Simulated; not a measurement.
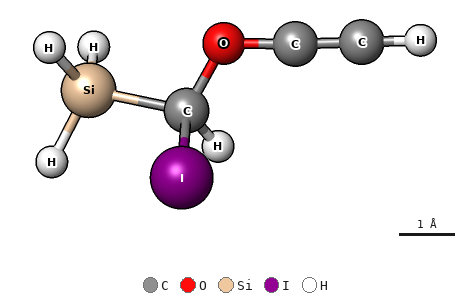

*The input geometry (ball-and-stick view, seen at a tilt).*

Nudged elastic band, with input and output: C3H5IOSi

- system: C3H5IOSi, SMILES C#COC([SiH3])I
- method: RKS B3LYP/def2-SVP

It belongs to a series of runs on one base structure; here: band between the two ends.

## Output
```
Engine: dft, x86_64-unknown-linux-gnu
Functional definition: B3LYP
  parameter a0 = 0.2
  parameter ax = 0.72
  parameter ac = 0.81
  exchange = (1 - a0 - ax)*slater_x + ax*b88_x + a0*exact_x
  correlation = (1 - ac)*vwn_rpa_c + ac*lyp_c
1462 factors; integrals over basis functions are off by at most 2.8e-4 eV
mean field evaluation 1: about -21206.5454 eV, gradient 4.4e1 eV
mean field evaluation 2: about -21203.9479 eV, gradient 5.1e1 eV
mean field evaluation 4: about -21211.3856 eV, gradient 4.6e0 eV
mean field evaluation 8: about -21211.4757 eV, gradient 5.7e-1 eV
mean field evaluation 16: about -21211.4766 eV, gradient 2.8e-5 eV
mean field -21211.47657007 eV, -779.5073862949 hartree, gradient 2.8e-5 eV, S^2 0.000000; 0 other end points of the search recorded, 0 dependent functions left out
the calculation of the forces begins
reference -21211.47685616 eV, -779.5073968085 hartree; 35, 35 occupied and 90, 90 virtual orbitals, 1462 factors
1462 factors; integrals over basis functions are off by at most 4.7e-4 eV
mean field evaluation 32: about -21211.4395 eV, gradient 5.3e-4 eV
mean field -21211.43946645 eV, -779.5060227619 hartree, gradient 2.9e-5 eV, S^2 0.000000; 0 other end points of the search recorded, 0 dependent functions left out
[... from here on the field's lines of each further geometry are left out, up to the last ...]
NEB iter   1: max|band force component| = 1.403e0 eV/Å  barrier→ = 0.5983 eV  barrier← = 0.5612 eV  Δτ_max = 0.2000 Å  (206 SCF iters)
NEB iter   2: max|band force component| = 8.525e-1 eV/Å  barrier→ = 0.4058 eV  barrier← = 0.3687 eV  Δτ_max = 0.0833 Å  (165 SCF iters)
NEB iter   3: max|band force component| = 5.886e-1 eV/Å  barrier→ = 0.3359 eV  barrier← = 0.2988 eV  Δτ_max = 0.2000 Å  (166 SCF iters)
NEB iter   4: max|band force component| = 4.409e-1 eV/Å  barrier→ = 0.2543 eV  barrier← = 0.2172 eV  CI = image 3  Δτ_max = 0.1291 Å  (162 SCF iters)
NEB iter   5: max|band force component| = 4.054e-1 eV/Å  barrier→ = 0.2310 eV  barrier← = 0.1939 eV  CI = image 3  Δτ_max = 0.0800 Å  (160 SCF iters)
NEB iter   6: max|band force component| = 2.828e-1 eV/Å  barrier→ = 0.2216 eV  barrier← = 0.1845 eV  CI = image 3  Δτ_max = 0.0628 Å  (163 SCF iters)
NEB iter   7: max|band force component| = 1.759e-1 eV/Å  barrier→ = 0.2171 eV  barrier← = 0.1800 eV  CI = image 3  Δτ_max = 0.0504 Å  (167 SCF iters)
NEB iter   8: max|band force component| = 7.631e-2 eV/Å  barrier→ = 0.2146 eV  barrier← = 0.1775 eV  CI = image 3  Δτ_max = 0.0481 Å  (167 SCF iters)
NEB iter   9: max|band force component| = 1.108e-1 eV/Å  barrier→ = 0.2138 eV  barrier← = 0.1767 eV  CI = image 3  Δτ_max = 0.0241 Å  (169 SCF iters)
NEB iter  10: max|band force component| = 9.503e-2 eV/Å  barrier→ = 0.2135 eV  barrier← = 0.1764 eV  CI = image 3  Δτ_max = 0.0075 Å  (157 SCF iters)
NEB iter  11: max|band force component| = 6.445e-2 eV/Å  barrier→ = 0.2134 eV  barrier← = 0.1763 eV  CI = image 3  Δτ_max = 0.0098 Å  (132 SCF iters)
the calculation of the forces begins
reference -21211.41348809 eV, -779.5050680749 hartree; 35, 35 occupied and 90, 90 virtual orbitals, 1462 factors
1462 factors; integrals over basis functions are off by at most 3.6e-4 eV
mean field -21211.26325016 eV, -779.4995469327 hartree, gradient 2.0e-5 eV, S^2 0.000000; 1 other end points of the search recorded, 0 dependent functions left out
the calculation of the forces begins
reference -21211.26353164 eV, -779.4995572768 hartree; 35, 35 occupied and 90, 90 virtual orbitals, 1462 factors
NEB iter  12: max|band force component| = 2.122e-2 eV/Å  barrier→ = 0.2133 eV  barrier← = 0.1762 eV  CI = image 3  Δτ_max = 0.0000 Å  (298 SCF iters)
```

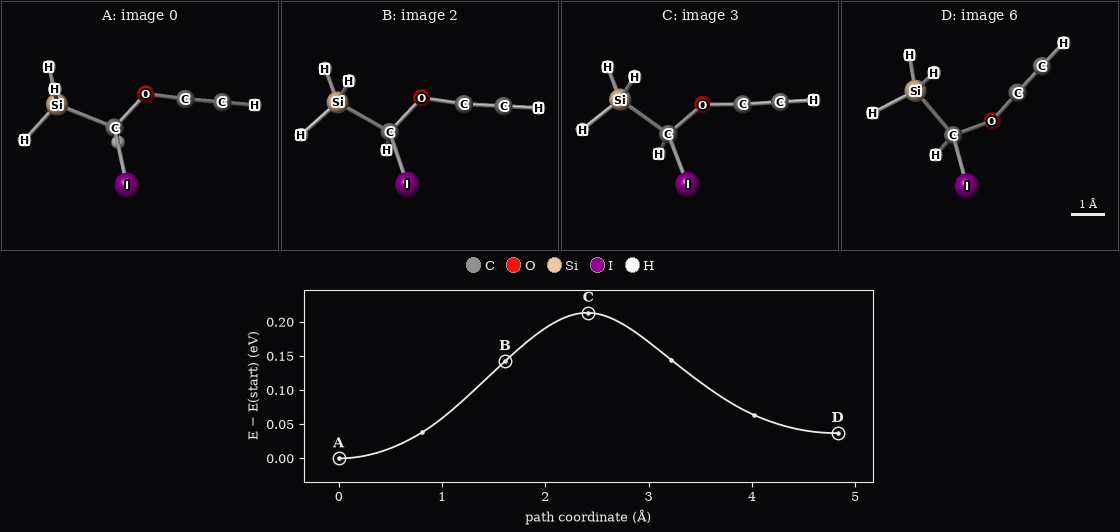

*Images of the last band (counted from 0; ball-and-stick, seen on its broad side) above the energy along the path; the line is a cubic interpolation that uses the forces.*

The highest image is number 3, 0.213 eV above the start and 0.176 eV above the end (the climbing image); the end lies 0.037 eV above the start. The path is 4.83 Å long. The band converged in 12 iterations.

```
Total energy: -21211.26353164 eV, -779.4995572768 hartree
Atom 0 at     2.082446    -1.315901     1.750954 Å, force    -0.004634     0.009194    -0.002894 eV/Å
Atom 1 at     1.519618    -0.859968     0.780282 Å, force    -0.008662    -0.011692     0.008889 eV/Å
Atom 2 at     1.001710    -0.341883    -0.288703 Å, force     0.001329    -0.001330    -0.008250 eV/Å
Atom 3 at    -0.394857    -0.378678    -0.635326 Å, force     0.011037     0.012266     0.006362 eV/Å
Atom 4 at    -1.026939     1.424751    -0.803814 Å, force    -0.000260    -0.005031    -0.001696 eV/Å
Atom 5 at    -1.684329    -1.512870     0.736643 Å, force    -0.000602    -0.002215    -0.002050 eV/Å
Atom 6 at     2.563373    -1.723759     2.617655 Å, force     0.005604    -0.000543    -0.001608 eV/Å
Atom 7 at    -0.469489    -0.946347    -1.573669 Å, force    -0.003446    -0.002839     0.000729 eV/Å
Atom 8 at    -0.966654     2.076844     0.529799 Å, force    -0.000854    -0.000596     0.000264 eV/Å
Atom 9 at    -0.139009     2.132217    -1.769512 Å, force     0.000653     0.002002    -0.000159 eV/Å
Atom 10 at    -2.420269     1.388695    -1.323807 Å, force    -0.000166     0.000784     0.000413 eV/Å
Dipole moment:    -0.194066     0.090085    -0.164003 e Å
this run last wrote the band of iteration 12 to [file]
```

## The last band as extended XYZ (Å, eV, eV/Å)
```
11
Properties=species:S:1:pos:R:3:forces:R:3 image=0 energy=-21211.47657
C     2.2660   -1.7789    1.2212    0.0007  -0.0001  -0.0008
C     1.4905   -0.8936    0.9412    0.0007  -0.0008   0.0004
O     0.6859    0.0928    0.6555    0.0000   0.0000  -0.0001
C    -0.4058   -0.1476   -0.2061   -0.0013   0.0011   0.0021
Si   -1.0708    1.5285   -0.8490    0.0002  -0.0009  -0.0006
I    -2.0523   -1.2468    0.8310   -0.0003   0.0003  -0.0003
H     2.9495   -2.5641    1.4782   -0.0003   0.0003   0.0005
H    -0.1209   -0.8509   -1.0021    0.0012  -0.0012  -0.0014
H    -1.5367    2.3404    0.3035   -0.0004   0.0009   0.0007
H     0.0416    2.2227   -1.5591    0.0000   0.0001  -0.0001
H    -2.1815    1.2407   -1.7939   -0.0004   0.0003  -0.0003
11
Properties=species:S:1:pos:R:3:forces:R:3 image=1 energy=-21211.43860
C     2.2111   -1.6987    1.4439    0.0053  -0.0241  -0.0240
C     1.5154   -0.8711    0.9011    0.0018   0.0132   0.0158
O     0.8010    0.0888    0.3855   -0.0043   0.0128   0.0423
C    -0.3497   -0.1898   -0.3864   -0.0074   0.0103   0.0326
Si   -1.1040    1.5051   -0.8640   -0.0047   0.0084  -0.0137
I    -1.8729   -1.3581    0.7526   -0.0170   0.0091  -0.0021
H     2.8112   -2.4348    1.9413    0.0202  -0.0184  -0.0350
H    -0.1108   -0.8639   -1.2228    0.0155  -0.0034   0.0309
H    -1.3540    2.2479    0.3975   -0.0221   0.0122  -0.0164
H    -0.1185    2.2386   -1.7092    0.0048  -0.0054  -0.0055
H    -2.3632    1.2792   -1.6189    0.0078  -0.0148  -0.0248
11
Properties=species:S:1:pos:R:3:forces:R:3 image=2 energy=-21211.33413
C     2.1506   -1.5411    1.6210    0.0139  -0.0191  -0.0174
C     1.5300   -0.8663    0.8307   -0.0023  -0.0150   0.0114
O     0.9173   -0.0383    0.0392   -0.0146   0.0558   0.0614
C    -0.3622   -0.2813   -0.5398    0.0115   0.0174   0.0213
Si   -1.0875    1.4657   -0.8517   -0.0143   0.0016  -0.0144
I    -1.7475   -1.4238    0.7561   -0.0143   0.0224   0.0161
H     2.6805   -2.1274    2.3447    0.0223  -0.0542  -0.0380
H    -0.2643   -0.9331   -1.4211    0.0360  -0.0069   0.0339
H    -1.1473    2.1452    0.4681   -0.0300   0.0150  -0.0231
H    -0.1660    2.1969   -1.7669   -0.0054  -0.0019  -0.0179
H    -2.4379    1.3466   -1.4597   -0.0028  -0.0151  -0.0333
11
Properties=species:S:1:pos:R:3:forces:R:3 image=3 energy=-21211.26325
C     2.0824   -1.3159    1.7510   -0.0046   0.0092  -0.0029
C     1.5196   -0.8600    0.7803   -0.0087  -0.0117   0.0089
O     1.0017   -0.3419   -0.2887    0.0013  -0.0013  -0.0083
C    -0.3949   -0.3787   -0.6353    0.0110   0.0123   0.0064
Si   -1.0269    1.4248   -0.8038   -0.0003  -0.0050  -0.0017
I    -1.6843   -1.5129    0.7366   -0.0006  -0.0022  -0.0021
H     2.5634   -1.7238    2.6177    0.0056  -0.0005  -0.0016
H    -0.4695   -0.9463   -1.5737   -0.0034  -0.0028   0.0007
H    -0.9667    2.0768    0.5298   -0.0009  -0.0006   0.0003
H    -0.1390    2.1322   -1.7695    0.0007   0.0020  -0.0002
H    -2.4203    1.3887   -1.3238   -0.0002   0.0008   0.0004
11
Properties=species:S:1:pos:R:3:forces:R:3 image=4 energy=-21211.33237
C     2.0238   -1.0429    1.7947    0.0076   0.0219  -0.0029
C     1.4708   -0.8571    0.7338   -0.0156   0.0119  -0.0171
O     0.9636   -0.7332   -0.4564   -0.0038  -0.0777  -0.0067
C    -0.4167   -0.4802   -0.6964   -0.0048   0.0042  -0.0026
Si   -0.9246    1.3720   -0.7303    0.0124   0.0082   0.0025
I    -1.7766   -1.6138    0.6359   -0.0051  -0.0226  -0.0272
H     2.5046   -1.2403    2.7327   -0.0144   0.0659   0.0064
H    -0.6056   -0.9300   -1.6797   -0.0259   0.0023  -0.0217
H    -0.8364    1.9856    0.6190    0.0172  -0.0253   0.0242
H    -0.0182    2.0750   -1.6838    0.0203  -0.0026   0.0201
H    -2.3192    1.4080   -1.2491    0.0120   0.0138   0.0249
11
Properties=species:S:1:pos:R:3:forces:R:3 image=5 energy=-21211.41321
C     1.9489   -0.7760    1.7737    0.0064   0.0119  -0.0067
C     1.4040   -0.8527    0.6958   -0.0184   0.0039  -0.0052
O     0.8794   -1.0036   -0.4869   -0.0058  -0.0337   0.0051
C    -0.4463   -0.5910   -0.7526   -0.0037   0.0089  -0.0070
Si   -0.8141    1.2943   -0.6613    0.0075  -0.0033   0.0066
I    -1.9358   -1.6882    0.4957   -0.0048  -0.0103  -0.0197
H     2.4246   -0.7287    2.7336   -0.0042   0.0410  -0.0077
H    -0.6539   -0.9682   -1.7614   -0.0108  -0.0088  -0.0074
H    -0.7406    1.7966    0.7332    0.0077  -0.0168   0.0133
H     0.1799    1.9953   -1.5252    0.0164  -0.0038   0.0168
H    -2.1805    1.4653   -1.2240    0.0097   0.0109   0.0120
11
Properties=species:S:1:pos:R:3:forces:R:3 image=6 energy=-21211.43947
C     1.8960   -0.4659    1.7489    0.0085   0.0045   0.0033
C     1.3333   -0.8223    0.7386   -0.0085  -0.0107   0.0041
O     0.7755   -1.2365   -0.3642   -0.0082   0.0049   0.0074
C    -0.4848   -0.7230   -0.7365    0.0019   0.0034  -0.0090
Si   -0.7125    1.1866   -0.6641   -0.0027   0.0111  -0.0032
I    -2.1420   -1.6749    0.4312    0.0091  -0.0079   0.0020
H     2.3912   -0.1537    2.6475   -0.0044  -0.0011  -0.0062
H    -0.6633   -1.1121   -1.7458   -0.0024  -0.0020   0.0002
H    -0.8281    1.6631    0.7361    0.0011  -0.0006  -0.0089
H     0.4584    1.8142   -1.3431   -0.0045  -0.0012   0.0034
H    -1.9582    1.4675   -1.4280    0.0102  -0.0005   0.0067
```

This output came from the following input.

## Input file
```yaml
crystal:
  periodic: [false, false, false]
  atoms:
    - { symbol: C, position_ang: [2.266013, -1.778892, 1.221236] }
    - { symbol: C, position_ang: [1.49054, -0.893638, 0.941151] }
    - { symbol: O, position_ang: [0.685913, 0.092755, 0.655546] }
    - { symbol: C, position_ang: [-0.405809, -0.147636, -0.2061] }
    - { symbol: Si, position_ang: [-1.070804, 1.528479, -0.849031] }
    - { symbol: I, position_ang: [-2.052286, -1.246823, 0.830968] }
    - { symbol: H, position_ang: [2.949497, -2.564107, 1.47822] }
    - { symbol: H, position_ang: [-0.120932, -0.850899, -1.002085] }
    - { symbol: H, position_ang: [-1.536666, 2.340411, 0.303512] }
    - { symbol: H, position_ang: [0.041649, 2.222742, -1.559059] }
    - { symbol: H, position_ang: [-2.181514, 1.240709, -1.793857] }
basis:
  gaussian: { orbitals: def2-SVP }
hamiltonian:
  xc: b3lyp
neb:
  order_check: false
  images: 5
  f_tol: 0.05
  max_iterations: 36
  initial_path: idpp
  final_atoms:
    - { symbol: C, position_ang: [2.04763753, -0.84583498, 1.40238275] }
    - { symbol: C, position_ang: [1.2933922, -1.04826852, 0.47798971] }
    - { symbol: O, position_ang: [0.52146562, -1.301988, -0.54116886] }
    - { symbol: C, position_ang: [-0.69052391, -0.593958, -0.68332917] }
    - { symbol: Si, position_ang: [-0.62029441, 1.31879579, -0.48282963] }
    - { symbol: I, position_ang: [-2.27606455, -1.38791093, 0.68467017] }
    - { symbol: H, position_ang: [2.71264833, -0.66974735, 2.2251462] }
    - { symbol: H, position_ang: [-1.07385701, -0.88192514, -1.66931068] }
    - { symbol: H, position_ang: [-0.45294519, 1.70608608, 0.9394262] }
    - { symbol: H, position_ang: [0.51522029, 1.8249719, -1.30763616] }
    - { symbol: H, position_ang: [-1.91107791, 1.82288016, -1.02483952] }
```

Command:
```bash
dft run input.yaml --threads 2 --pin off --max-ram 3072MiB --backend cpu --events-out ev --progress --plain --runs-dir out
```

## Key numbers

```json
{"quantity": "outcome", "value": "converged"}
{"quantity": "highest image above the start", "value": "0.213 eV"}
{"quantity": "highest image above the end", "value": "0.176 eV"}
{"quantity": "hardware", "value": "2 threads of Intel Xeon @ 2.90GHz (Ice Lake), 16 GiB of memory available, shared host"}
{"quantity": "wall time", "value": "5.4 min (CPU time 10 min)"}
{"quantity": "peak memory", "value": "0.4 GiB"}
```

Whether the highest image is a saddle point, and of what order, was not checked.
